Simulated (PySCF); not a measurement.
## Spin–spin coupling calculation of C₃H₄

C₃H₄, SMILES C=C=C, computed with B3LYP/pcseg-1 H:pcJ-1 indirect spin-spin coupling, non-relativistic, gas phase (PySCF 2.14.0).

The geometry comes from this level: GFN2-xTB, MD frame at 3900 fs, 300 K.

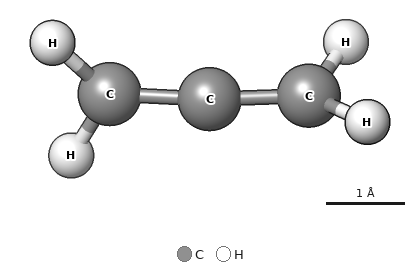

The input geometry (ball-and-stick view, seen at an oblique angle).

### Summary

| quantity | value |
| --- | --- |
| outcome | converged |
| total energy | −116.635927 hartree |
| HOMO | −7.40 eV |
| LUMO | −0.12 eV |
| dipole moment | 0.21 D |
| hardware | 1 CPU thread, shared host |
| wall time | 1.9 s |
| peak memory | 0.36 GiB |

### Input
```
{"job": {"kind": "j", "xc": "B3LYP", "basis": {"default": "pcseg-1", "H": "pcJ-1"}, "nuclei": ["H"]}, "charge": 0, "multiplicity": 1}
C      3.368348     0.739466     3.430177
C      2.708565     0.185435     2.446697
C      2.118519    -0.490657     1.521105
H      3.075542     0.858132     4.503216
H      4.198427     1.361399     3.201690
H      2.379612    -1.566557     1.470745
H      1.199835    -0.289399     0.879921
```

The first line tells a small driver script what to run in PySCF; the rest is the geometry in Å.

Launched with:
```bash
OMP_NUM_THREADS=1 python <driver script> task.json out
```

### What the program printed
```
coarse grid: 5744 points
cycle   1  E = -116.5884999983  dE =  2.288e-01  |g| = 2.694e-01  |ddm| = 2.609e+00
cycle   2  E = -116.5879210814  dE =  5.789e-04  |g| = 2.774e-01  |ddm| = 5.981e-01
cycle   3  E = -116.6101830575  dE = -2.226e-02  |g| = 1.379e-02  |ddm| = 3.173e-01
cycle   4  E = -116.6101262104  dE =  5.685e-05  |g| = 1.986e-02  |ddm| = 3.049e-02
cycle   5  E = -116.6102393607  dE = -1.132e-04  |g| = 8.342e-04  |ddm| = 1.801e-02
cycle   6  E = -116.6102395702  dE = -2.094e-07  |g| = 1.138e-04  |ddm| = 1.124e-03
final grid: 55112 points
cycle   7  E = -116.6359243252  dE = -1.105e-05  |g| = 2.955e-03  |ddm| = 1.144e-02
cycle   8  E = -116.6359240671  dE =  2.581e-07  |g| = 3.111e-03  |ddm| = 6.521e-03
cycle   9  E = -116.6359269083  dE = -2.841e-06  |g| = 3.295e-04  |ddm| = 3.638e-03
cycle  10  E = -116.6359269328  dE = -2.445e-08  |g| = 1.343e-04  |ddm| = 4.223e-04
cycle  11  E = -116.6359269374  dE = -4.647e-09  |g| = 1.291e-05  |ddm| = 1.154e-04
cycle  12  E = -116.6359269374  dE = -3.681e-11  |g| = 5.917e-06  |ddm| = 1.726e-05
```

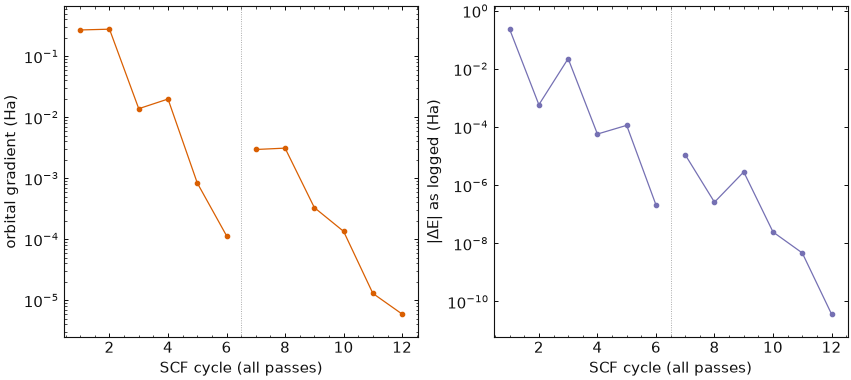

Convergence of the self-consistent field: orbital gradient and size of the energy change against the SCF cycle. The dotted line marks the change from a coarse to the final integration grid. The first 6 cycles use a coarse grid, the final grid takes over at cycle 7, and the field converges after 12 cycles in all.

```
converged SCF energy = -116.6359269374

Indirect spin-spin couplings (Hz)
  i      j    bonds     total        FC       PSO       DSO        SD
  3 H    4 H    2    -22.478   -22.044     2.752    -3.186         -
  3 H    5 H    4    -10.878   -10.299     0.843    -1.422         -
  3 H    6 H    4     -8.895    -8.306     0.878    -1.467         -
  4 H    5 H    4    -10.091    -9.441     0.956    -1.606         -
  4 H    6 H    4     -9.886    -9.229     0.963    -1.619         -
  5 H    6 H    2    -25.227   -24.883     2.466    -2.809         -
```

Hardware used: one thread of Intel Xeon Platinum 8581C. The machine was shared with other jobs.
